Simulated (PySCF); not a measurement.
## Electronic structure of C7H10O in real space

```xyz
18

C     2.4458   -0.5270    0.3288
C     1.2472    0.0240    0.3623
C     0.4139    0.2930   -0.8552
C    -0.0563    1.7273   -0.8867
C    -1.3802    1.7512   -0.9087
O    -1.9774    0.5342   -0.9301
C    -0.9482   -0.4660   -0.8985
C    -1.2045   -1.4075    0.2728
H     3.0252   -0.6864    1.2223
H     2.8993   -0.8430   -0.5969
H     0.8181    0.3457    1.3012
H     1.0078    0.0508   -1.7430
H     0.6092    2.5659   -0.8583
H    -2.0563    2.5874   -0.9219
H    -1.0302   -1.0344   -1.8341
H    -2.1509   -1.9207    0.1220
H    -1.2652   -0.8475    1.2019
H    -0.4062   -2.1409    0.3455
```

Geometry: GFN2-xTB.

Method: PBE0/pcSseg-1, SCF density, gas phase, non-relativistic (PySCF 2.14.0).

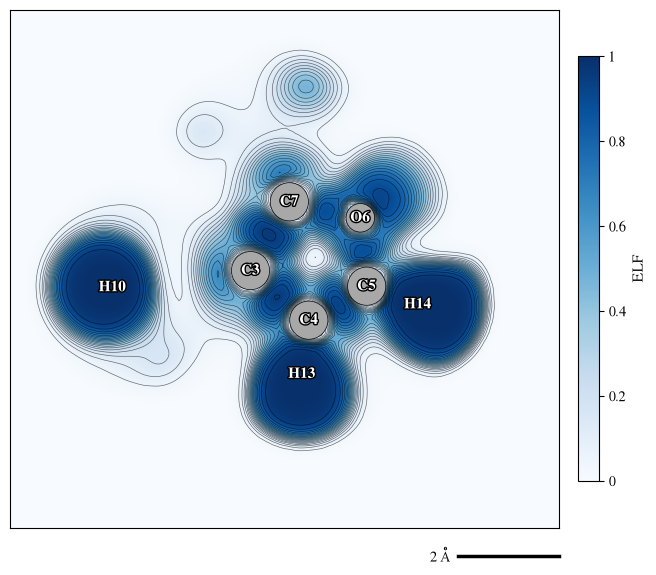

Figure 1. ELF on the plane of atoms C4, C3 and C7. Grey discs cover the atomic cores.

What do the fields say about this system?

The section cuts through C, O and H sites. C–C (1.32 Å): the ELF peaks at about 0.95 between the atoms; a multiple bond. C–O (1.36 Å): the ELF peaks at about 0.90 between the atoms; a shared but strongly polarised pair. C–H (1.07 Å): the ELF climbs to about 1 towards the hydrogen, as it does in any bond to H; an ordinary covalent bond to hydrogen. C–O (1.44 Å): the ELF peaks at about 0.90 between the atoms: a shared but strongly polarised pair. C–C (1.51 Å): the ELF peaks at about 0.95 between the atoms; a shared electron pair. The ELF also peaks beside O6, away from the bonds: lone-pair regions.

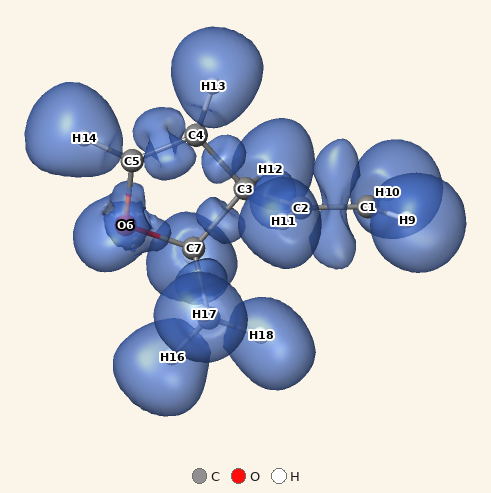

Figure 2. Isosurface of the ELF at 0.75 (blue), seen across its widest extent. Core shells and regions of very low density are left out.

What do the ELF domains correspond to?

The ELF exceeds this value in six regions between bonded C–C atoms (shared pairs), ten regions around hydrogen nuclei and one region on O in which the atom's valence shell and bonds are merged.

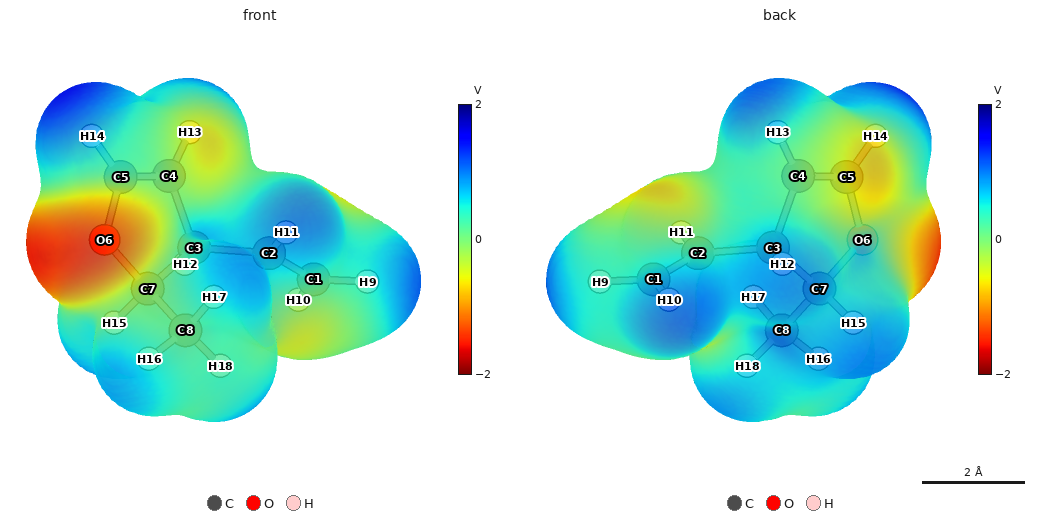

Figure 3. The electrostatic potential painted on the density surface at 0.004 e/bohr³, seen from the front and from behind; the colour scale runs from red (negative) to blue (positive).

Which sites attract a positive test charge, and which a negative one?

A positive charge is drawn to the negative regions and a negative charge to the positive ones. The most negative region (about −1.6 V) lies over O6, the most positive (about +1.4 V) over H14. O6 is a likely acceptor of a hydrogen bond.

Time and hardware: the PBE0/pcSseg-1 NMR shielding run behind this (18 atoms in its input) took 33 s of wall time on one thread of Arm Neoverse V2, with a peak memory of 0.75 GiB. The host was shared with other jobs, which can slow a run.
